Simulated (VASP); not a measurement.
**LiH3O2: geometry relaxation (part 1 of 7)**

The run: geometry relaxation of LiH3O2 (6 atoms in the cell). Method and program: Kohn-Sham DFT of a periodic cell, PBEsol, VASP PAW PBE potentials, recommended, no spin polarisation (VASP 6.6.1).

The structure was built on a prototype by a generator; it need not be a known phase. The run did not end well.

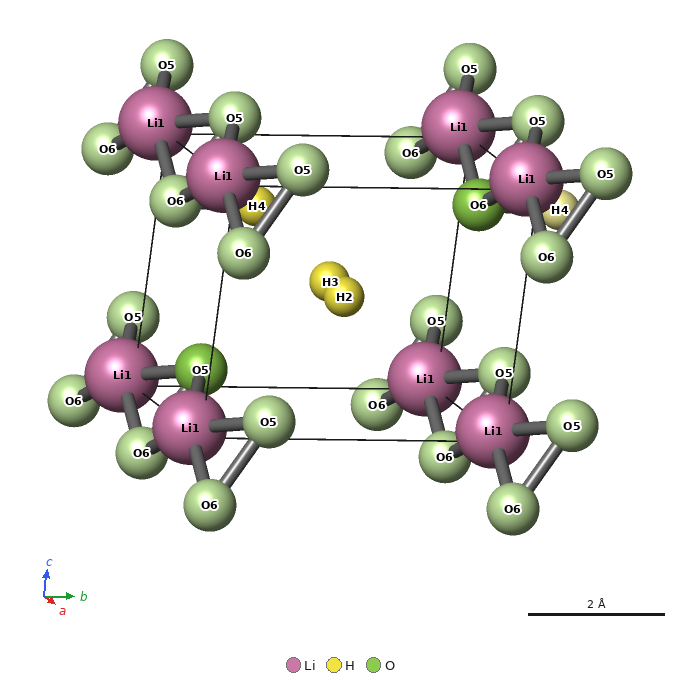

Fig. 1: The starting structure (ball-and-stick view of the cell of the calculation, set on other vectors, seen slightly off an axis; neighbours outside the cell are drawn fainter; atoms are numbered from 1 in the order of the input). An atom can appear more than once, as a periodic image.

## INCAR
```
SYSTEM = LiH3O2
ALGO     = Fast           ! electronic algorithm
EDIFF    = 1E-6           ! SCF threshold, eV
EDIFFG   = -0.01          ! ionic threshold
ENCUT    = 600            ! plane-wave cutoff, eV
GGA      = PS             ! functional
IBRION   = 2              ! ionic algorithm
ISIF     = 3              ! what is computed and relaxed
ISMEAR   = -1             ! smearing method
LASPH    = .TRUE.         ! aspherical terms in the spheres
LCHARG   = .FALSE.        ! write CHGCAR
LREAL    = .FALSE.        ! projectors in reciprocal space
LWAVE    = .FALSE.        ! write WAVECAR
NELM     = 100            ! most SCF steps
NSW      = 100            ! ionic steps
PREC     = Accurate       ! precision mode
SIGMA    = 0.05           ! smearing width, eV
```

## KPOINTS
```
k-points
0
G
  6 6 6
  0 0 0
```

## POSCAR
```
LiH3O2
1.0
   -1.6996262583      2.9821510136      3.0055210022
    1.6481346244     -2.9606621400      2.9554348445
    1.7603136792      2.9951916371     -2.9843283407
Li H O
1 3 2
Direct
   -0.0413568654     -0.0395276849      0.0024157560
    0.5153837221      0.1051399949      0.5961303359
    0.4969591561      0.8997915158      0.3957755418
    0.1776338363      0.7126850937      0.5120418016
    0.8631956372      0.4756693113      0.3428415771
    0.1389076192      0.5300215363      0.6246822149
```

Machine: 1 thread of Intel Xeon (Granite Rapids), 64 GiB of memory available, shared host.

Launch command:
```bash
cat potpaw_PBE.64/Li_sv/POTCAR potpaw_PBE.64/H/POTCAR potpaw_PBE.64/O/POTCAR > POTCAR
mpirun -np 1 vasp_std > vasp.out
```

## OSZICAR
```
N       E                     dE             d eps       ncg     rms          rms(c)
DAV:   1     0.104800733621E+03    0.10480E+03   -0.88755E+03  2912   0.139E+03
DAV:   2    -0.162491206105E+02   -0.12105E+03   -0.11482E+03  4020   0.264E+02
DAV:   3    -0.253907157280E+02   -0.91416E+01   -0.90971E+01  3913   0.811E+01
DAV:   4    -0.260230171479E+02   -0.63230E+00   -0.63156E+00  4854   0.148E+01
DAV:   5    -0.260293167446E+02   -0.62996E-02   -0.62995E-02  3762   0.176E+00    0.983E+00
RMM:   6    -0.240494738971E+02    0.19798E+01   -0.34408E+00  2913   0.130E+01    0.464E+00
RMM:   7    -0.237878316453E+02    0.26164E+00   -0.10526E+00  3118   0.651E+00    0.200E+00
RMM:   8    -0.237584530056E+02    0.29379E-01   -0.16112E-01  3252   0.380E+00    0.471E-01
RMM:   9    -0.237608839624E+02   -0.24310E-02   -0.42783E-02  3863   0.151E+00    0.214E-01
RMM:  10    -0.237655931743E+02   -0.47092E-02   -0.34758E-02  3627   0.130E+00    0.272E-01
RMM:  11    -0.237645810558E+02    0.10121E-02   -0.10588E-02  3661   0.811E-01    0.421E-02
RMM:  12    -0.237652693067E+02   -0.68825E-03   -0.59150E-03  4224   0.484E-01    0.450E-02
RMM:  13    -0.237655212091E+02   -0.25190E-03   -0.27044E-03  4533   0.298E-01    0.188E-02
RMM:  14    -0.237656440431E+02   -0.12283E-03   -0.11816E-03  4636   0.202E-01    0.939E-03
RMM:  15    -0.237657122768E+02   -0.68234E-04   -0.64647E-04  4546   0.143E-01    0.112E-02
RMM:  16    -0.237657441625E+02   -0.31886E-04   -0.31210E-04  4498   0.101E-01    0.371E-03
RMM:  17    -0.237657628519E+02   -0.18689E-04   -0.17412E-04  4206   0.714E-02    0.450E-03
RMM:  18    -0.237657725545E+02   -0.97026E-05   -0.89592E-05  4065   0.513E-02    0.404E-03
RMM:  19    -0.237657777175E+02   -0.51630E-05   -0.51564E-05  3713   0.383E-02    0.102E-03
RMM:  20    -0.237657810833E+02   -0.33658E-05   -0.29699E-05  3240   0.297E-02    0.200E-03
RMM:  21    -0.237657829314E+02   -0.18481E-05   -0.18007E-05  2925   0.251E-02    0.151E-03
RMM:  22    -0.237657841741E+02   -0.12427E-05   -0.12328E-05  2862   0.227E-02    0.158E-03
RMM:  23    -0.237657848632E+02   -0.68914E-06   -0.83169E-06  2825   0.208E-02
   1 F= -.23765785E+02 E0= -.23765785E+02  d E =-.237658E+02
       N       E                     dE             d eps       ncg     rms          rms(c)
DAV:   1    -0.231001389536E+02    0.66565E+00   -0.18476E+02  2992   0.129E+02    0.433E+00
RMM:   2    -0.233024176569E+02   -0.20228E+00   -0.43521E+00  3018   0.200E+01    0.269E+00
RMM:   3    -0.232384307527E+02    0.63987E-01   -0.46949E-01  3383   0.677E+00    0.112E+00
RMM:   4    -0.232355764422E+02    0.28543E-02   -0.12767E-01  3695   0.315E+00    0.359E-01
RMM:   5    -0.232364324926E+02   -0.85605E-03   -0.31203E-02  4186   0.139E+00    0.215E-01
RMM:   6    -0.232374484982E+02   -0.10160E-02   -0.12309E-02  4317   0.838E-01    0.983E-02
RMM:   7    -0.232379810691E+02   -0.53257E-03   -0.60067E-03  4321   0.551E-01    0.596E-02
RMM:   8    -0.232382654688E+02   -0.28440E-03   -0.31810E-03  4589   0.373E-01    0.228E-02
RMM:   9    -0.232384542593E+02   -0.18879E-03   -0.17194E-03  4759   0.255E-01    0.125E-02
RMM:  10    -0.232385451607E+02   -0.90901E-04   -0.79274E-04  4670   0.173E-01    0.684E-03
RMM:  11    -0.232385924744E+02   -0.47314E-04   -0.41291E-04  4526   0.121E-01    0.587E-03
RMM:  12    -0.232386165165E+02   -0.24042E-04   -0.21590E-04  4459   0.879E-02    0.162E-03
RMM:  13    -0.232386301767E+02   -0.13660E-04   -0.12030E-04  4305   0.632E-02    0.116E-03
RMM:  14    -0.232386377999E+02   -0.76232E-05   -0.65718E-05  4167   0.465E-02    0.578E-04
RMM:  15    -0.232386418967E+02   -0.40968E-05   -0.35520E-05  3457   0.347E-02    0.291E-04
RMM:  16    -0.232386442149E+02   -0.23182E-05   -0.20423E-05  3161   0.283E-02    0.338E-04
RMM:  17    -0.232386455502E+02   -0.13353E-05   -0.12117E-05  2912   0.246E-02    0.635E-04
RMM:  18    -0.232386463384E+02   -0.78819E-06   -0.79830E-06  2810   0.223E-02
   2 F= -.23238646E+02 E0= -.23238646E+02  d E =0.527139E+00
       N       E                     dE             d eps       ncg     rms          rms(c)
DAV:   1    -0.241675365073E+02   -0.92889E+00   -0.79090E+01  2912   0.844E+01    0.302E+00
RMM:   2    -0.241982043965E+02   -0.30668E-01   -0.15165E+00  2943   0.127E+01    0.167E+00
RMM:   3    -0.241685125827E+02    0.29692E-01   -0.16264E-01  3336   0.411E+00    0.673E-01
RMM:   4    -0.241659227375E+02    0.25898E-02   -0.41752E-02  3739   0.181E+00    0.206E-01
RMM:   5    -0.241663207261E+02   -0.39799E-03   -0.89599E-03  4161   0.786E-01    0.975E-02
RMM:   6    -0.241666722160E+02   -0.35149E-03   -0.34633E-03  4556   0.428E-01    0.347E-02
RMM:   7    -0.241668522707E+02   -0.18005E-03   -0.15430E-03  4718   0.258E-01    0.127E-02
RMM:   8    -0.241669358830E+02   -0.83612E-04   -0.71546E-04  4760   0.171E-01    0.126E-02
RMM:   9    -0.241669720554E+02   -0.36172E-04   -0.36013E-04  4678   0.120E-01    0.474E-03
RMM:  10    -0.241669933152E+02   -0.21260E-04   -0.19502E-04  4510   0.848E-02    0.407E-03
RMM:  11    -0.241670037387E+02   -0.10424E-04   -0.10035E-04  4446   0.614E-02    0.131E-03
RMM:  12    -0.241670098841E+02   -0.61454E-05   -0.55341E-05  4159   0.441E-02    0.107E-03
RMM:  13    -0.241670129406E+02   -0.30565E-05   -0.28467E-05  3794   0.327E-02    0.345E-04
RMM:  14    -0.241670146717E+02   -0.17311E-05   -0.15157E-05  3227   0.260E-02    0.591E-04
RMM:  15    -0.241670155836E+02   -0.91190E-06   -0.86691E-06  2990   0.222E-02
   3 F= -.24167016E+02 E0= -.24167016E+02  d E =-.401231E+00
       N       E                     dE             d eps       ncg     rms          rms(c)
DAV:   1    -0.241698589833E+02   -0.28443E-02   -0.80817E-02  3542   0.270E+00    0.974E-02
RMM:   2    -0.241698741302E+02   -0.15147E-04   -0.14051E-03  3066   0.376E-01    0.575E-02
RMM:   3    -0.241698286821E+02    0.45448E-04   -0.19707E-04  3384   0.138E-01    0.106E-02
RMM:   4    -0.241698317835E+02   -0.31015E-05   -0.41011E-05  4028   0.550E-02    0.589E-03
RMM:   5    -0.241698326935E+02   -0.91001E-06   -0.12567E-05  3795   0.277E-02    0.357E-03
RMM:   6    -0.241698330282E+02   -0.33470E-06   -0.33403E-06  2477   0.172E-02
   4 F= -.24169833E+02 E0= -.24169833E+02  d E =-.404048E+00
       N       E                     dE             d eps       ncg     rms          rms(c)
DAV:   1    -0.242310997807E+02   -0.61267E-01   -0.92257E+01  2912   0.934E+01    0.296E+00
RMM:   2    -0.243631309625E+02   -0.13203E+00   -0.23101E+00  2942   0.146E+01    0.162E+00
RMM:   3    -0.243561257572E+02    0.70052E-02   -0.23742E-01  3383   0.476E+00    0.909E-01
RMM:   4    -0.243494491353E+02    0.66766E-02   -0.43574E-02  3585   0.208E+00    0.288E-01
RMM:   5    -0.243497712234E+02   -0.32209E-03   -0.11169E-02  4055   0.969E-01    0.953E-02
RMM:   6    -0.243500944801E+02   -0.32326E-03   -0.34910E-03  4472   0.460E-01    0.439E-02
RMM:   7    -0.243502710445E+02   -0.17656E-03   -0.15841E-03  4638   0.275E-01    0.122E-02
RMM:   8    -0.243503585230E+02   -0.87479E-04   -0.78484E-04  4711   0.183E-01    0.850E-03
RMM:   9    -0.243504024925E+02   -0.43970E-04   -0.39365E-04  4590   0.129E-01    0.393E-03
RMM:  10    -0.243504260124E+02   -0.23520E-04   -0.20422E-04  4493   0.917E-02    0.233E-03
RMM:  11    -0.243504382892E+02   -0.12277E-04   -0.10646E-04  4357   0.660E-02    0.940E-04
RMM:  12    -0.243504447908E+02   -0.65016E-05   -0.55916E-05  4193   0.478E-02    0.712E-04
RMM:  13    -0.243504482041E+02   -0.34133E-05   -0.29305E-05  3791   0.355E-02    0.167E-04
RMM:  14    -0.243504499326E+02   -0.17285E-05   -0.15021E-05  3291   0.277E-02    0.301E-04
RMM:  15    -0.243504507951E+02   -0.86249E-06   -0.79051E-06  2944   0.234E-02
   5 F= -.24350451E+02 E0= -.24350451E+02  d E =-.180618E+00
       N       E                     dE             d eps       ncg     rms          rms(c)
DAV:   1    -0.244246364321E+02   -0.74186E-01   -0.91405E+00  2972   0.302E+01    0.101E+00
RMM:   2    -0.244344922028E+02   -0.98558E-02   -0.21488E-01  3039   0.462E+00    0.550E-01
RMM:   3    -0.244328690646E+02    0.16231E-02   -0.19027E-02  3403   0.143E+00    0.325E-01
RMM:   4    -0.244320019785E+02    0.86709E-03   -0.60019E-03  3588   0.730E-01    0.678E-02
RMM:   5    -0.244321037213E+02   -0.10174E-03   -0.14668E-03  4265   0.308E-01    0.386E-02
RMM:   6    -0.244321389665E+02   -0.35245E-04   -0.45039E-04  4504   0.161E-01    0.172E-02
RMM:   7    -0.244321592842E+02   -0.20318E-04   -0.21460E-04  4593   0.995E-02    0.149E-02
RMM:   8    -0.244321658758E+02   -0.65916E-05   -0.96337E-05  4429   0.669E-02    0.592E-03
RMM:   9    -0.244321709279E+02   -0.50521E-05   -0.50849E-05  4377   0.455E-02    0.420E-03
RMM:  10    -0.244321727872E+02   -0.18593E-05   -0.21344E-05  4211   0.326E-02    0.112E-03
RMM:  11    -0.244321737289E+02   -0.94167E-06   -0.90597E-06  3441   0.231E-02
   6 F= -.24432174E+02 E0= -.24432174E+02  d E =-.262341E+00
       N       E                     dE             d eps       ncg     rms          rms(c)
DAV:   1    -0.245658127551E+02   -0.13364E+00   -0.24328E+01  2922   0.488E+01    0.194E+00
RMM:   2    -0.245813739738E+02   -0.15561E-01   -0.45637E-01  3031   0.693E+00    0.109E+00
RMM:   3    -0.245737581041E+02    0.76159E-02   -0.61102E-02  3295   0.246E+00    0.261E-01
RMM:   4    -0.245747378004E+02   -0.97970E-03   -0.14692E-02  3855   0.106E+00    0.121E-01
RMM:   5    -0.245749254546E+02   -0.18765E-03   -0.28164E-03  4256   0.433E-01    0.658E-02
RMM:   6    -0.245750702800E+02   -0.14483E-03   -0.11504E-03  4487   0.245E-01    0.172E-02
RMM:   7    -0.245751256459E+02   -0.55366E-04   -0.55261E-04  4718   0.152E-01    0.847E-03
RMM:   8    -0.245751538896E+02   -0.28244E-04   -0.25143E-04  4727   0.101E-01    0.386E-03
RMM:   9    -0.245751677599E+02   -0.13870E-04   -0.11928E-04  4493   0.698E-02    0.267E-03
RMM:  10    -0.245751742828E+02   -0.65229E-05   -0.58370E-05  4329   0.492E-02    0.166E-03
RMM:  11    -0.245751775812E+02   -0.32984E-05   -0.29005E-05  3975   0.354E-02    0.905E-04
RMM:  12    -0.245751791812E+02   -0.16001E-05   -0.14025E-05  3559   0.268E-02    0.759E-04
RMM:  13    -0.245751798513E+02   -0.67012E-06   -0.60994E-06  3020   0.217E-02
   7 F= -.24575180E+02 E0= -.24575180E+02  d E =-.143006E+00
       N       E                     dE             d eps       ncg     rms          rms(c)
DAV:   1    -0.245816994876E+02   -0.65203E-02   -0.59660E-01  3687   0.771E+00    0.313E-01
RMM:   2    -0.245819887183E+02   -0.28923E-03   -0.11175E-02  3014   0.106E+00    0.174E-01
RMM:   3    -0.245817899369E+02    0.19878E-03   -0.12765E-03  3258   0.359E-01    0.503E-02
RMM:   4    -0.245818022329E+02   -0.12296E-04   -0.32063E-04  3755   0.161E-01    0.190E-02
RMM:   5    -0.245818055477E+02   -0.33148E-05   -0.57571E-05  4042   0.637E-02    0.102E-02
RMM:   6    -0.245818088534E+02   -0.33057E-05   -0.26610E-05  4051   0.385E-02    0.292E-03
RMM:   7    -0.245818100140E+02   -0.11606E-05   -0.12243E-05  3567   0.235E-02    0.146E-03
RMM:   8    -0.245818103785E+02   -0.36454E-06   -0.35127E-06  2675   0.166E-02
   8 F= -.24581810E+02 E0= -.24581810E+02  d E =-.149637E+00
       N       E                     dE             d eps       ncg     rms          rms(c)
DAV:   1    -0.247177772142E+02   -0.13597E+00   -0.60857E+00  2912   0.247E+01    0.987E-01
RMM:   2    -0.247173164516E+02    0.46076E-03   -0.93069E-02  3083   0.311E+00    0.516E-01
RMM:   3    -0.247171663642E+02    0.15009E-03   -0.21119E-02  3417   0.135E+00    0.166E-01
RMM:   4    -0.247172413920E+02   -0.75028E-04   -0.34434E-03  3937   0.497E-01    0.958E-02
RMM:   5    -0.247173115795E+02   -0.70187E-04   -0.14871E-03  3781   0.334E-01    0.458E-02
RMM:   6    -0.247173085788E+02    0.30007E-05   -0.48411E-04  4221   0.160E-01    0.225E-02
RMM:   7    -0.247173344166E+02   -0.25838E-04   -0.28594E-04  4177   0.120E-01    0.144E-02
RMM:   8    -0.247173408463E+02   -0.64297E-05   -0.12339E-04  4317   0.813E-02    0.483E-03
RMM:   9    -0.247173475020E+02   -0.66558E-05   -0.66563E-05  4329   0.521E-02    0.270E-03
RMM:  10    -0.247173506815E+02   -0.31795E-05   -0.29104E-05  4142   0.352E-02    0.262E-03
RMM:  11    -0.247173518854E+02   -0.12038E-05   -0.11683E-05  3694   0.251E-02    0.148E-03
RMM:  12    -0.247173521957E+02   -0.31036E-06   -0.36811E-06  2973   0.196E-02
   9 F= -.24717352E+02 E0= -.24717352E+02  d E =-.135542E+00
       N       E                     dE             d eps       ncg     rms          rms(c)
DAV:   1    -0.250324484141E+02   -0.31510E+00   -0.51856E+01  2912   0.723E+01    0.279E+00
RMM:   2    -0.250420904008E+02   -0.96420E-02   -0.75131E-01  3101   0.900E+00    0.151E+00
RMM:   3    -0.250424924527E+02   -0.40205E-03   -0.18514E-01  3509   0.403E+00    0.412E-01
RMM:   4    -0.250443197977E+02   -0.18273E-02   -0.38283E-02  4003   0.155E+00    0.278E-01
RMM:   5    -0.250445938741E+02   -0.27408E-03   -0.11798E-02  3978   0.906E-01    0.132E-01
RMM:   6    -0.250449952663E+02   -0.40139E-03   -0.43342E-03  4494   0.477E-01    0.751E-02
RMM:   7    -0.250451369201E+02   -0.14165E-03   -0.22800E-03  4151   0.358E-01    0.479E-02
RMM:   8    -0.250451852433E+02   -0.48323E-04   -0.10283E-03  4557   0.233E-01    0.108E-02
RMM:   9    -0.250452453533E+02   -0.60110E-04   -0.56290E-04  4742   0.153E-01    0.108E-02
RMM:  10    -0.250452699792E+02   -0.24626E-04   -0.23949E-04  4507   0.106E-01    0.318E-03
RMM:  11    -0.250452836975E+02   -0.13718E-04   -0.12481E-04  4481   0.731E-02    0.218E-03
RMM:  12    -0.250452902878E+02   -0.65903E-05   -0.57815E-05  4359   0.513E-02    0.998E-04
RMM:  13    -0.250452935326E+02   -0.32448E-05   -0.28460E-05  4139   0.364E-02    0.985E-04
RMM:  14    -0.250452948928E+02   -0.13602E-05   -0.12706E-05  3558   0.270E-02    0.524E-04
RMM:  15    -0.250452955909E+02   -0.69805E-06   -0.60006E-06  3068   0.219E-02
  10 F= -.25045296E+02 E0= -.25045296E+02  d E =-.463485E+00
       N       E                     dE             d eps       ncg     rms          rms(c)
DAV:   1    -0.244980432670E+02    0.54725E+00   -0.19321E+02  2912   0.140E+02    0.527E+00
RMM:   2    -0.247280451080E+02   -0.23000E+00   -0.40853E+00  3067   0.203E+01    0.307E+00
RMM:   3    -0.247272350659E+02    0.81004E-03   -0.64907E-01  3619   0.776E+00    0.160E+00
RMM:   4    -0.247442324013E+02   -0.16997E-01   -0.24521E-01  3864   0.427E+00    0.552E-01
RMM:   5    -0.247469364778E+02   -0.27041E-02   -0.64532E-02  4191   0.196E+00    0.357E-01
RMM:   6    -0.247488898590E+02   -0.19534E-02   -0.23438E-02  4212   0.124E+00    0.149E-01
RMM:   7    -0.247495591985E+02   -0.66934E-03   -0.10948E-02  4421   0.766E-01    0.936E-02
RMM:   8    -0.247500315123E+02   -0.47231E-03   -0.48778E-03  4590   0.495E-01    0.430E-02
RMM:   9    -0.247502651179E+02   -0.23361E-03   -0.22585E-03  4757   0.332E-01    0.280E-02
RMM:  10    -0.247503795511E+02   -0.11443E-03   -0.10430E-03  4769   0.218E-01    0.133E-02
RMM:  11    -0.247504374265E+02   -0.57875E-04   -0.51257E-04  4621   0.148E-01    0.751E-03
RMM:  12    -0.247504673927E+02   -0.29966E-04   -0.25616E-04  4540   0.104E-01    0.415E-03
RMM:  13    -0.247504829650E+02   -0.15572E-04   -0.13427E-04  4460   0.726E-02    0.278E-03
RMM:  14    -0.247504909832E+02   -0.80182E-05   -0.69296E-05  4280   0.520E-02    0.103E-03
RMM:  15    -0.247504955777E+02   -0.45945E-05   -0.37069E-05  3665   0.379E-02    0.102E-03
RMM:  16    -0.247504978326E+02   -0.22549E-05   -0.19403E-05  3178   0.296E-02    0.737E-04
RMM:  17    -0.247504991540E+02   -0.13214E-05   -0.11914E-05  3094   0.254E-02    0.102E-03
RMM:  18    -0.247504998476E+02   -0.69361E-06   -0.66003E-06  2744   0.222E-02
  11 F= -.24750500E+02 E0= -.24750500E+02  d E =-.168689E+00
       N       E                     dE             d eps       ncg     rms          rms(c)
DAV:   1    -0.250611281749E+02   -0.31063E+00   -0.10029E+02  2912   0.102E+02    0.427E+00
RMM:   2    -0.250981897867E+02   -0.37062E-01   -0.19274E+00  3056   0.139E+01    0.218E+00
RMM:   3    -0.251041871837E+02   -0.59974E-02   -0.27994E-01  3600   0.510E+00    0.841E-01
RMM:   4    -0.251085809152E+02   -0.43937E-02   -0.57499E-02  3826   0.216E+00    0.218E-01
```

The PBEsol cell relaxation behind this (6 atoms in its input) lasted 63 min of wall time on one MPI rank of Intel Xeon 6975P-C (Granite Rapids). The machine was shared with other jobs, which can slow a run.
